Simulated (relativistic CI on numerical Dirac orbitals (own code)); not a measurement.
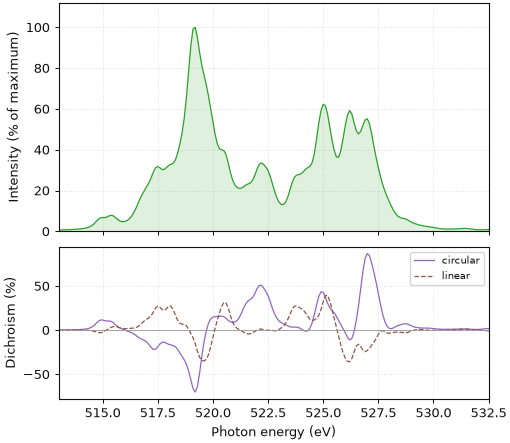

L₂,₃ X-ray absorption of V³⁺, [Ar] 3d², in a field of Oh symmetry with 10Dq = 14,200 cm⁻¹. Multiplet model: relativistic Dirac–Coulomb–Breit theory, one configuration a step, Slater integrals scaled by 0.8, 300 K, Voigt broadening (Lorentzian 0.4 eV, Gaussian 0.3 eV full widths), computed with a radial Dirac CI code. Dichroism is for the ground state at zero temperature, magnetised by an exchange field of 10 meV on Sz (linear: z less the mean of x and y).

Give the peaks, the centroid and the ground-state spin.

The main maxima lie at 515.4 eV (8), 517.5 eV (32), 519.2 eV (100), 522.2 eV (34), 525.0 eV (62), 526.2 eV (59) and 527.0 eV (55), heights in % of the largest; the centroid is at 522.2 eV. The ground state has S = 1.00. The circular dichroism (Δm = −1 less Δm = +1) is largest at 527.0 eV, 87 % of the isotropic maximum. The magnetised ground state has ⟨Lz⟩ = 1.41 and ⟨Sz⟩ = −1.00.

Note: free-ion energies, so absolute edge positions are off by a few eV from solids.
